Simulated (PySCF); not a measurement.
Run report: C$_{4}$H$_{7}$FOSe, excited-state calculation

C$_{4}$H$_{7}$FOSe, computed with TDDFT PBE0/pcseg-1, vertical, IEF-PCM tetrahydrofuran (non-equilibrium linear response), core orbitals frozen in the response (PySCF 2.14.0).

The geometry comes from this level: GFN2-xTB. It belongs to a series of runs on one base structure; here: solvent tetrahydrofuran; PBE0/pcseg-1; 25 states; guess atom.

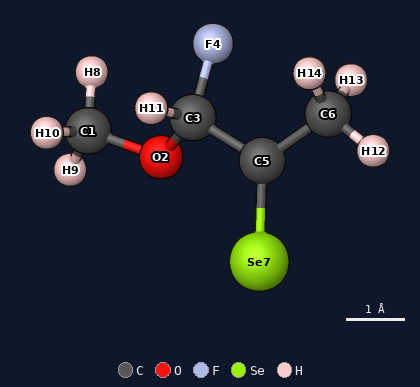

*The input geometry (ball-and-stick view, seen at a tilt; atoms are numbered from 1 in the order of the input).*

## Results in brief

| quantity | value |
| --- | --- |
| outcome | converged |
| total energy | −2732.230758 hartree |
| HOMO | −6.30 eV |
| LUMO | −2.52 eV |
| dipole moment | 2.76 D |
| mean polarisability | 87.93 a.u. |
| lowest singlet excitation | 2.12 eV |
| hardware | 1 CPU thread, shared host |
| wall time | 36 s |
| peak memory | 0.91 GiB |

## Remarks

Settings chosen away from the usual ones: solvent tetrahydrofuran; PBE0/pcseg-1; 25 states; guess atom. Spin–orbit coupling is left out, which matters for the heavy atoms.

## Input file
```
{"job": {"kind": "uv", "xc": "PBE0", "basis": "pcseg-1", "solvent": "tetrahydrofuran", "nstates": 25, "ntriplets": 5, "tda": false, "scf": {"guess": "atom"}}, "charge": 0, "multiplicity": 1}
C      2.466415     0.101633     0.297483
O      1.161693     0.635409     0.178630
C      0.148345    -0.231722     0.458586
F      0.071491    -1.220512    -0.517891
C     -1.143356     0.534404     0.535601
C     -2.360871    -0.142641     0.033680
Se    -1.096648     2.154650     1.208033
H      2.625866    -0.702511    -0.426080
H      3.145075     0.925182     0.091540
H      2.637730    -0.278678     1.310445
H      0.322296    -0.796101     1.399860
H     -3.240647     0.471949     0.202879
H     -2.253879    -0.339866    -1.035055
H     -2.484187    -1.111668     0.520147
```

The first line tells a small driver script what to run in PySCF; the rest is the geometry in Å.

Launched with:
```bash
OMP_NUM_THREADS=1 python <driver script> task.json out
```

## Output
```
final grid: 118328 points
cycle   1  E = -2731.9561278867  dE =  1.880e+00  |g| = 1.055e+00  |ddm| = 4.145e+00
cycle   2  E = -2731.7165830940  dE =  2.395e-01  |g| = 1.380e+00  |ddm| = 2.347e+00
cycle   3  E = -2732.2132995699  dE = -4.967e-01  |g| = 2.534e-01  |ddm| = 1.619e+00
cycle   4  E = -2732.2288280103  dE = -1.553e-02  |g| = 8.953e-02  |ddm| = 3.405e-01
cycle   5  E = -2732.2305803551  dE = -1.752e-03  |g| = 2.988e-02  |ddm| = 9.179e-02
cycle   6  E = -2732.2307432347  dE = -1.629e-04  |g| = 7.695e-03  |ddm| = 2.859e-02
cycle   7  E = -2732.2307567910  dE = -1.356e-05  |g| = 1.981e-03  |ddm| = 9.013e-03
cycle   8  E = -2732.2307575072  dE = -7.161e-07  |g| = 7.960e-04  |ddm| = 2.202e-03
cycle   9  E = -2732.2307576407  dE = -1.335e-07  |g| = 2.394e-04  |ddm| = 7.577e-04
cycle  10  E = -2732.2307576547  dE = -1.399e-08  |g| = 5.490e-05  |ddm| = 3.377e-04
cycle  11  E = -2732.2307576555  dE = -8.117e-10  |g| = 1.601e-05  |ddm| = 1.025e-04
converged SCF energy = -2732.2307576555

Static polarisability (au): isotropic 87.927, principal 60.831 86.144 116.805

Singlet excitations
state   eV       nm        f      main configurations
  1   2.1212    584.5   0.00007   H->L 1.00
  2   4.8249    257.0   0.01296   H-2->L 0.94
  3   5.1249    241.9   0.26197   H-1->L 0.90
  4   5.5065    225.2   0.01104   H-3->L 0.88, H-4->L 0.09
  5   6.1301    202.3   0.01049   H-4->L 0.86, H-3->L 0.09
  6   6.8137    182.0   0.01796   H->L+1 0.52, H->L+2 0.40
  7   6.9547    178.3   0.00313   H-5->L 0.86
  8   7.2329    171.4   0.02708   H->L+1 0.46, H->L+2 0.45, H->L+3 0.09
  9   7.5373    164.5   0.00191   H-6->L 0.86
 10   7.7255    160.5   0.03844   H->L+3 0.82, H->L+2 0.14
 11   7.8417    158.1   0.02620   H-7->L 0.86, H-6->L 0.09
 12   8.0890    153.3   0.04715   H->L+4 0.94
 13   8.3844    147.9   0.06252   H-8->L 0.89
 14   8.4189    147.3   0.00563   H-1->L+1 0.53, H-1->L+2 0.36
 15   8.5365    145.2   0.10965   H->L+5 0.82, H->L+6 0.09
 16   8.6593    143.2   0.02986   H->L+6 0.79, H->L+5 0.11
 17   8.7378    141.9   0.00718   H-9->L 0.89
 18   8.8410    140.2   0.01141   H-1->L+2 0.42, H-1->L+1 0.34, H-1->L+3 0.19
 19   9.0189    137.5   0.01304   H-10->L 0.85, H-2->L+1 0.08
 20   9.0528    137.0   0.00701   H->L+7 0.85
 21   9.0854    136.5   0.05654   H-2->L+1 0.62, H-2->L+2 0.13, H-10->L 0.08
 22   9.1739    135.1   0.00752   H->L+8 0.50, H->L+9 0.45
 23   9.2869    133.5   0.01353   H-1->L+3 0.67, H-1->L+2 0.18, H-1->L+4 0.10
 24   9.4113    131.7   0.00100   H->L+9 0.49, H->L+8 0.43
 25   9.4363    131.4   0.03202   H-2->L+2 0.75, H-2->L+1 0.17

Triplet excitations (Tamm-Dancoff, eV): 1.6666 2.6420 4.6948 5.0287 5.7180
```

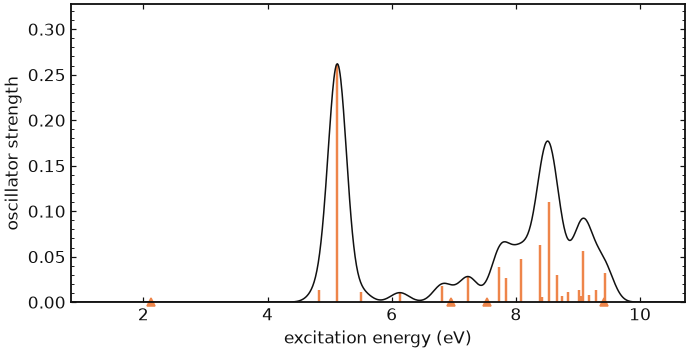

*Computed excitations as sticks (degenerate states added up, dark ones marked on the axis), with a Gaussian envelope of 0.35 eV full width at half maximum, scaled to the tallest.*

Of the 25 states the lowest lies at 2.12 eV (f = 0.000); the strongest line is at 5.12 eV, or 242 nm (f = 0.262).

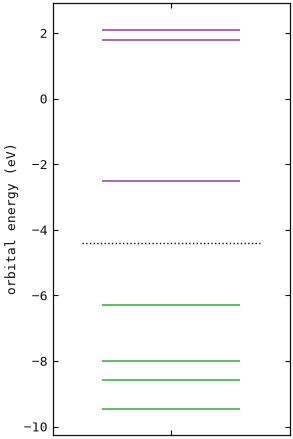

*Orbital energies near the frontier; the dotted line parts filled from empty levels, and levels within 0.02 eV of each other stand side by side.*

Highest filled −6.30 eV, lowest empty −2.52 eV, 3.78 eV apart.

Hardware: one thread of Arm Neoverse V1. The machine was shared with other jobs.
